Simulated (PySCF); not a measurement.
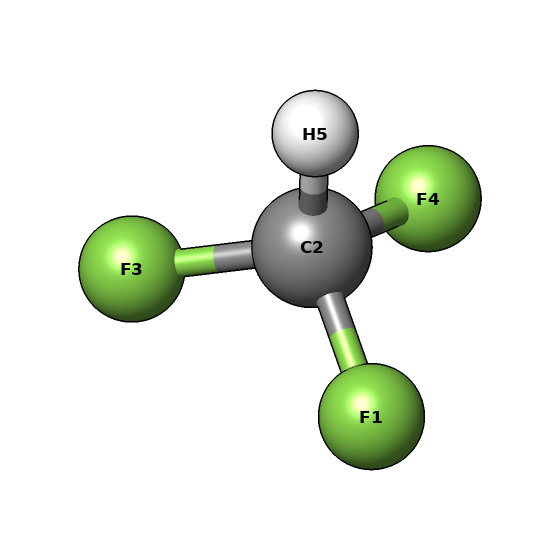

Every bond is drawn as one stick. The geometry was computed by an optimisation with PBE0-D3(BJ)/def2-SVP. No frequency run is at hand to confirm it as a minimum. Level of theory: PBE0/pcSseg-1 (PySCF 2.14.0).

List the Mayer bond orders of F1–C2, C2–H5 (one bond of each equivalent set).

```tsv
bond	Mayer order	length (Å)
F1–C2	1.03	1.328
C2–H5	0.95	1.103
```

Timing: the PBE0/pcSseg-1 NMR shielding run behind this (5 atoms in its input) needed 6 s on one thread of Intel Xeon Platinum 8259CL, with a peak memory of 0.34 GiB. The host was shared with other jobs, which can slow a run.
